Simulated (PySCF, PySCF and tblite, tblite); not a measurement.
# 2‐bromophenol (C6H5BrO): conformers and averaged spectra

Which conformers does 2‐bromophenol (C6H5BrO) (`Oc1ccccc1Br`) populate, and what do their averaged NMR parameters look like?

Computed with tblite 0.8.0 (tight binding) and PySCF 2.14.0 (DFT, with response routines of our own); each step states its level. Atoms count from 0 throughout.

### Step 1. The molecule as given

13 atoms, charge 0, multiplicity 1; geometry from: MMFF94s geometry.

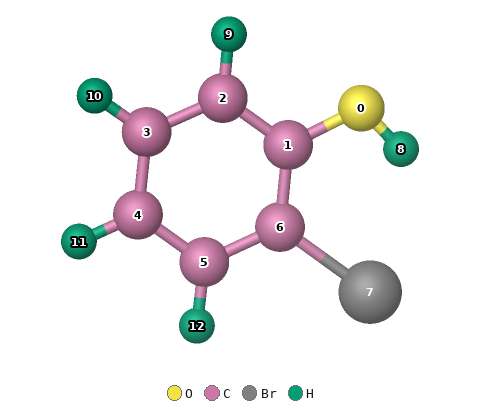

The starting geometry (oxygen yellow, carbon pink, bromine grey, hydrogen teal), atoms numbered.

### Step 2. GFN2-xTB relaxation, conformer 1

What the job is given:

```
{"job": {"xc": "GFN2-xTB", "basis": "xTB", "kind": "relax"}, "charge": 0, "multiplicity": 1}
O      2.293300     0.948500    -0.017000
C      1.004000     0.464900    -0.019500
C     -0.019600     1.382300    -0.055200
C     -1.352700     0.950000    -0.063200
C     -1.633200    -0.426000     0.005500
C     -0.594100    -1.352700     0.044400
C      0.734000    -0.904400     0.039400
Br     2.142300    -2.173800     0.114300
H      2.892600     0.183600     0.022700
H      0.188500     2.447600    -0.095200
H     -2.167500     1.662100    -0.094500
H     -2.668000    -0.769600     0.002700
H     -0.824000    -2.412100     0.098000
```

Run with:

```bash
$ OMP_NUM_THREADS=1 python ens_run.py task.json out
```

This one command runs the whole study; its stages follow in the order run.

Output:

```text
step      E/eV     max force
  0    -640.36192    1.630
  1    -640.41684    0.720
  2    -640.43280    0.298
  3    -640.43889    0.142
  4    -640.43995    0.127
  5    -640.44077    0.072
  6    -640.44120    0.056
  7    -640.44144    0.033
  8    -640.44144    0.033
  9    -640.44153    0.025
 10    -640.44168    0.024
 11    -640.44171    0.017
 12    -640.44177    0.016
 13    -640.44180    0.017
 14    -640.44183    0.017
 15    -640.44184    0.010
 16    -640.44185    0.008
 17    -640.44185    0.009
 18    -640.44186    0.009
 19    -640.44187    0.006
 20    -640.44187    0.005
 21    -640.44187    0.003
```

Gain 0.080 eV; displacement 0.02 Å root mean square.

GFN2-xTB relaxation, conformer 2:

What the job is given:

```
{"job": {"xc": "GFN2-xTB", "basis": "xTB", "kind": "relax"}, "charge": 0, "multiplicity": 1}
O      2.400500    -0.650200    -0.033900
C      1.069900    -0.275600    -0.025900
C      0.092800    -1.264800     0.041100
C     -1.262600    -0.880000     0.046500
C     -1.616300     0.459900     0.026000
C     -0.628200     1.441600    -0.038100
C      0.724100     1.074900    -0.056600
Br     2.042700     2.442400    -0.122200
H      2.459200    -1.618600    -0.001500
H      0.333700    -2.317500     0.071200
H     -2.039700    -1.651000     0.095400
H     -2.667100     0.747300     0.033800
H     -0.913500     2.492100    -0.053500
```

Output:

```text
step      E/eV     max force
  0    -640.27092    1.583
  1    -640.31554    0.641
  2    -640.33062    0.327
  3    -640.34163    0.262
  4    -640.34434    0.206
  5    -640.34710    0.117
  6    -640.34873    0.121
  7    -640.35044    0.157
  8    -640.35200    0.143
  9    -640.35314    0.076
 10    -640.35379    0.065
 11    -640.35429    0.051
 12    -640.35478    0.069
 13    -640.35518    0.057
 14    -640.35540    0.039
 15    -640.35540    0.039
 16    -640.35547    0.031
 17    -640.35558    0.019
 18    -640.35560    0.013
 19    -640.35562    0.011
 20    -640.35563    0.012
 21    -640.35564    0.008
 22    -640.35564    0.006
 23    -640.35565    0.005
 24    -640.35565    0.005
 25    -640.35565    0.004
 26    -640.35566    0.003
```

The energy fell by 0.085 eV, and the atoms moved 0.04 Å (root mean square).

### Step 3. DFT optimisation, start 1: PBE0-D3(BJ)/def2-SVP

What the job is given:

```
{"job": {"kind": "geom", "xc": "PBE0", "basis": "def2-SVP", "d3": "d3bj", "grid": 1, "maxiter": 40}, "charge": 0, "multiplicity": 1}
O      2.277171     0.934451    -0.017348
C      1.015212     0.464512    -0.010399
C      0.015189     1.215449    -0.625876
C     -1.291281     0.769743    -0.642085
C     -1.632524    -0.433476    -0.045280
C     -0.656414    -1.194480     0.571746
C      0.649637    -0.742883     0.583982
Br     2.011269    -1.794369     1.438116
H      2.908397     0.198351     0.020647
H      0.298340     2.148905    -1.084744
H     -2.049352     1.366944    -1.124732
H     -2.653111    -0.781820    -0.058007
H     -0.902865    -2.133903     1.042195
```

Output:

```text
step      E/eV     max force
  0    -78364.89352   0.9069
  1    -78364.95540   1.0768
  2    -78364.97609   0.4245
  3    -78364.98525   0.8625
  4    -78364.99172   0.1841
  5    -78364.99510   0.1468
  6    -78364.99759   0.2207
  7    -78364.99808   0.0216
```

Wall time 82 s (1 thread of Arm Neoverse V2, shared host); peak memory 0.6 GiB.

Relaxing gained 0.105 eV and moved the atoms by 0.10 Å on average (rms).

### Step 4. DFT optimisation, start 2: PBE0-D3(BJ)/def2-SVP

What the job is given:

```
{"job": {"kind": "geom", "xc": "PBE0", "basis": "def2-SVP", "d3": "d3bj", "grid": 1, "maxiter": 40}, "charge": 0, "multiplicity": 1}
O      2.380398    -0.603192    -0.035027
C      1.063750    -0.293586    -0.015710
C      0.104161    -1.104225     0.579042
C     -1.230040    -0.737203     0.568616
C     -1.625241     0.443667    -0.034878
C     -0.681665     1.262683    -0.631745
C      0.649373     0.893225    -0.619911
Br     1.961260     2.001020    -1.433109
H      2.504910    -1.558942    -0.006791
H      0.413722    -2.027174     1.050887
H     -1.960779    -1.379616     1.035403
H     -2.664859     0.730535    -0.043389
H     -0.973169     2.186664    -1.106315
```

Output:

```text
step      E/eV     max force
  0    -78364.76345   0.8414
  1    -78364.80780   1.0854
  2    -78364.81000   0.6299
  3    -78364.82896   0.4447
  4    -78364.83212   0.3991
  5    -78364.83657   0.1855
  6    -78364.83795   0.2792
  7    -78364.83749   0.3957
  8    -78364.83885   0.0091
```

Run time: 90 s. Hardware: 1 thread of Arm Neoverse V2, shared host; peak memory 0.6 GiB.

The energy fell by 0.075 eV, and the atoms moved 0.10 Å (root mean square).

### Step 5. Shieldings, conformer 1: wB97X-D/pcSseg-1 in chloroform

What the job is given:

```
{"job": {"xc": "wB97X-D", "basis": "pcSseg-1", "solvent": "chloroform", "kind": "nmr", "pop": true}, "charge": 0, "multiplicity": 1}
O      2.291875     0.895739    -0.119191
C      1.032810     0.445123    -0.074319
C      0.019789     1.210806    -0.663840
C     -1.300499     0.778841    -0.638281
C     -1.643593    -0.426855    -0.024196
C     -0.650161    -1.202145     0.567159
C      0.671024    -0.765487     0.539040
Br     2.042799    -1.799259     1.336704
H      2.866614     0.250994     0.320661
H      0.305244     2.150854    -1.140360
H     -2.073326     1.393630    -1.105597
H     -2.681102    -0.766046    -0.003622
H     -0.891806    -2.148770     1.054059
```

Output:

```text
coarse grid: 55952 points
cycle   1  E = -2880.5888361333  dE =  5.298e-01  |g| = 9.051e-01  |ddm| = 3.795e+00
cycle   2  E = -2880.5850954041  dE =  3.741e-03  |g| = 7.603e-01  |ddm| = 1.143e+00
cycle   3  E = -2880.6729087548  dE = -8.781e-02  |g| = 1.645e-01  |ddm| = 7.017e-01
cycle   4  E = -2880.6779025699  dE = -4.994e-03  |g| = 3.813e-02  |ddm| = 1.378e-01
cycle   5  E = -2880.6781045932  dE = -2.020e-04  |g| = 7.504e-03  |ddm| = 4.128e-02
cycle   6  E = -2880.6781205461  dE = -1.595e-05  |g| = 2.386e-03  |ddm| = 1.585e-02
cycle   7  E = -2880.6781224275  dE = -1.881e-06  |g| = 8.774e-04  |ddm| = 4.209e-03
final grid: 118392 points
cycle   8  E = -2880.6780801751  dE = -1.877e-06  |g| = 1.159e-03  |ddm| = 4.207e-03
cycle   9  E = -2880.6780802600  dE = -8.485e-08  |g| = 9.673e-04  |ddm| = 1.647e-03
cycle  10  E = -2880.6780804453  dE = -1.853e-07  |g| = 1.599e-04  |ddm| = 7.820e-04
cycle  11  E = -2880.6780804544  dE = -9.107e-09  |g| = 6.255e-05  |ddm| = 2.080e-04
cycle  12  E = -2880.6780804574  dE = -2.991e-09  |g| = 2.075e-05  |ddm| = 1.512e-04
cycle  13  E = -2880.6780804579  dE = -4.243e-10  |g| = 1.260e-05  |ddm| = 6.005e-05
converged SCF energy = -2880.6780804579

GIAO shielding tensors (ppm)
atom      isotropic    diamagn.    paramagn.     s11        s22        s33       span
  0 O      212.522     387.788    -175.266    168.600    222.178    246.788     78.188
  1 C       23.420     249.235    -225.815    -69.365     14.841    124.782    194.147
  2 C       63.359     253.795    -190.436    -24.175     49.154    165.097    189.273
  3 C       46.789     253.416    -206.627    -63.555     29.661    174.260    237.815
  4 C       58.002     254.223    -196.221    -46.961     47.151    173.815    220.776
  5 C       44.288     250.003    -205.715    -59.310     39.617    152.556    211.865
  6 C       61.917     257.956    -196.038    -12.474     85.423    112.803    125.277
  7 Br    2261.182    3122.255    -861.072   1771.484   2104.789   2907.275   1135.791
  8 H       25.519      31.868      -6.349     13.733     27.105     35.718     21.985
  9 H       24.071      29.408      -5.336     19.928     24.640     27.645      7.718
 10 H       23.791      29.399      -5.608     20.435     24.869     26.070      5.635
 11 H       24.223      29.472      -5.250     20.686     25.323     26.658      5.972
 12 H       23.631      29.665      -6.034     18.542     22.746     29.604     11.062
```

Wall time 34 s (1 thread of Arm Neoverse V2, shared host); peak memory 1.1 GiB.

In short: HOMO -8.50 eV, LUMO 1.11 eV; dipole 1.10 D.

Orbitals, density, ELF and potential are computed afterwards from the orbital file.

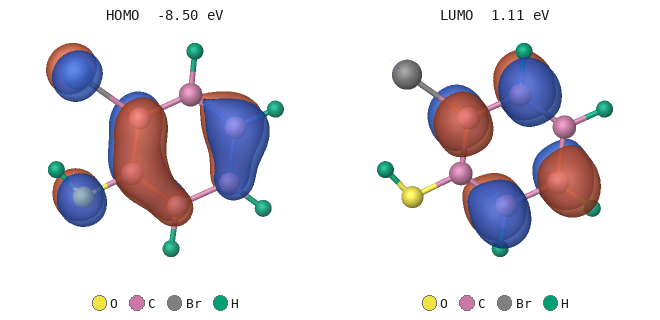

Frontier orbitals at wB97X-D/pcSseg-1; each surface holds 70 % of the orbital's density, blue and red mark the sign.

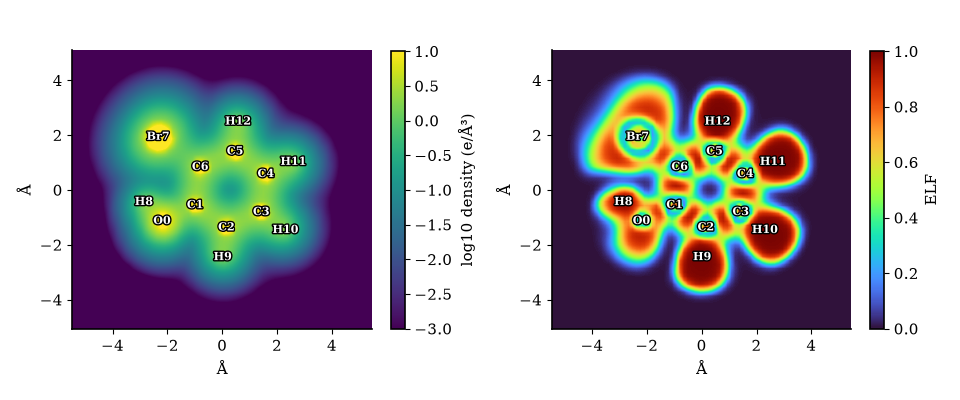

Density (left) and ELF (right) in a plane through or near 13 of the atoms.

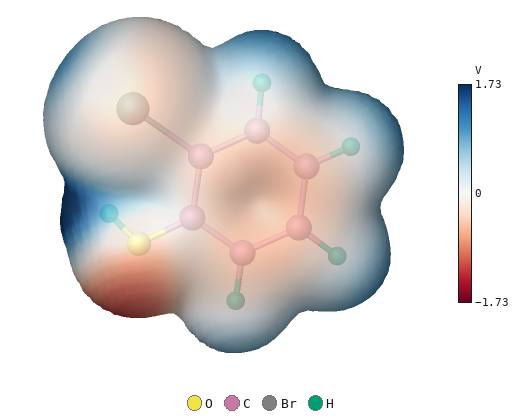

The potential that a unit positive charge feels on the 0.002 e/bohr³ surface, from -1.13 V near O0 to 1.73 V near H8.

### Step 6. Single-point energy, conformer 1: PBE0/def2-TZVP in chloroform

The job, as its differences from that of step 5:

```diff
@@ -1,2 +1,2 @@
-{"job": {"xc": "wB97X-D", "basis": "pcSseg-1", "solvent": "chloroform", "kind": "nmr", "pop": true}, "charge": 0, "multiplicity": 1}
+{"job": {"xc": "PBE0", "basis": "def2-TZVP", "solvent": "chloroform", "kind": "sp"}, "charge": 0, "multiplicity": 1}
 O      2.291875     0.895739    -0.119191
```

Output:

```text
coarse grid: 55952 points
cycle   1  E = -2880.4184903249  dE =  3.888e-01  |g| = 6.705e-01  |ddm| = 3.915e+00
cycle   2  E = -2880.3432360720  dE =  7.525e-02  |g| = 9.059e-01  |ddm| = 3.521e+00
cycle   3  E = -2880.4923617363  dE = -1.491e-01  |g| = 1.330e-01  |ddm| = 2.753e+00
cycle   4  E = -2880.4955867107  dE = -3.225e-03  |g| = 5.023e-02  |ddm| = 1.626e-01
cycle   5  E = -2880.4961812099  dE = -5.945e-04  |g| = 1.213e-02  |ddm| = 5.529e-02
cycle   6  E = -2880.4962102738  dE = -2.906e-05  |g| = 5.318e-03  |ddm| = 1.823e-02
cycle   7  E = -2880.4962175619  dE = -7.288e-06  |g| = 5.880e-04  |ddm| = 5.889e-03
final grid: 118392 points
cycle   8  E = -2880.4962588961  dE = -2.600e-08  |g| = 7.834e-04  |ddm| = 7.656e-03
cycle   9  E = -2880.4962587432  dE =  1.529e-07  |g| = 1.151e-03  |ddm| = 2.961e-03
cycle  10  E = -2880.4962590300  dE = -2.868e-07  |g| = 9.984e-05  |ddm| = 1.861e-03
cycle  11  E = -2880.4962590318  dE = -1.781e-09  |g| = 1.479e-05  |ddm| = 1.870e-04
cycle  12  E = -2880.4962590318  dE = -4.229e-11  |g| = 7.170e-06  |ddm| = 3.206e-05
converged SCF energy = -2880.4962590318
```

It took 21 s on 1 thread of Arm Neoverse V2, shared host; peak memory 1.3 GiB.

Key values: HOMO -6.68 eV, LUMO -0.59 eV; dipole 1.02 D.

### Step 7. Shieldings, conformer 2: wB97X-D/pcSseg-1 in chloroform

What the job is given:

```
{"job": {"xc": "wB97X-D", "basis": "pcSseg-1", "solvent": "chloroform", "kind": "nmr", "pop": false}, "charge": 0, "multiplicity": 1}
O      2.374646    -0.647378    -0.142239
C      1.074032    -0.316175    -0.086483
C      0.110818    -1.129558     0.520326
C     -1.227513    -0.748290     0.556885
C     -1.628517     0.457236    -0.014025
C     -0.679762     1.277591    -0.621946
C      0.658661     0.897048    -0.659250
Br     1.934792     2.008603    -1.481249
H      2.504880    -1.496580     0.293449
H      0.425940    -2.076759     0.969565
H     -1.958963    -1.402021     1.037115
H     -2.676059     0.763556     0.010756
H     -0.971135     2.226582    -1.075831
```

Output:

```text
coarse grid: 55952 points
cycle   1  E = -2880.5915713452  dE =  5.140e-01  |g| = 8.877e-01  |ddm| = 3.820e+00
cycle   2  E = -2880.5965883251  dE = -5.017e-03  |g| = 7.105e-01  |ddm| = 1.160e+00
cycle   3  E = -2880.6713253611  dE = -7.474e-02  |g| = 1.623e-01  |ddm| = 6.498e-01
cycle   4  E = -2880.6760777531  dE = -4.752e-03  |g| = 3.457e-02  |ddm| = 1.339e-01
cycle   5  E = -2880.6762401485  dE = -1.624e-04  |g| = 7.453e-03  |ddm| = 3.873e-02
cycle   6  E = -2880.6762542516  dE = -1.410e-05  |g| = 1.966e-03  |ddm| = 1.517e-02
cycle   7  E = -2880.6762555388  dE = -1.287e-06  |g| = 7.773e-04  |ddm| = 3.962e-03
final grid: 118392 points
cycle   8  E = -2880.6762685157  dE = -1.676e-06  |g| = 1.089e-03  |ddm| = 4.309e-03
cycle   9  E = -2880.6762685817  dE = -6.594e-08  |g| = 9.170e-04  |ddm| = 1.547e-03
cycle  10  E = -2880.6762687550  dE = -1.734e-07  |g| = 1.496e-04  |ddm| = 8.004e-04
cycle  11  E = -2880.6762687615  dE = -6.485e-09  |g| = 5.298e-05  |ddm| = 1.716e-04
cycle  12  E = -2880.6762687632  dE = -1.639e-09  |g| = 1.587e-05  |ddm| = 1.162e-04
cycle  13  E = -2880.6762687633  dE = -1.778e-10  |g| = 8.917e-06  |ddm| = 3.939e-05
converged SCF energy = -2880.6762687633

GIAO shielding tensors (ppm)
atom      isotropic    diamagn.    paramagn.     s11        s22        s33       span
  0 O      213.654     387.009    -173.355    170.425    233.131    237.407     66.982
  1 C       22.836     249.387    -226.551    -69.378     15.155    122.732    192.110
  2 C       64.681     258.428    -193.747    -21.366     58.426    156.982    178.347
  3 C       47.660     254.028    -206.368    -62.561     31.574    173.967    236.528
  4 C       57.847     254.181    -196.334    -47.995     47.324    174.211    222.205
  5 C       42.245     248.998    -206.753    -62.366     38.223    150.879    213.245
  6 C       60.551     255.328    -194.776    -16.724     73.687    124.692    141.416
  7 Br    2179.199    3120.112    -940.913   1720.781   1923.458   2893.358   1172.577
  8 H       26.343      30.293      -3.950     17.451     24.234     37.345     19.894
  9 H       24.379      31.178      -6.799     20.250     25.087     27.800      7.549
 10 H       23.890      29.852      -5.961     20.555     24.941     26.175      5.620
 11 H       24.235      29.494      -5.259     20.745     25.417     26.544      5.799
 12 H       23.625      29.408      -5.783     18.663     22.575     29.637     10.974
```

Run time: 27 s. Hardware: 1 thread of Arm Neoverse V2, shared host; peak memory 1.2 GiB.

This run: HOMO -8.45 eV, LUMO 1.12 eV; dipole 3.59 D.

[end of part 1 of 2]
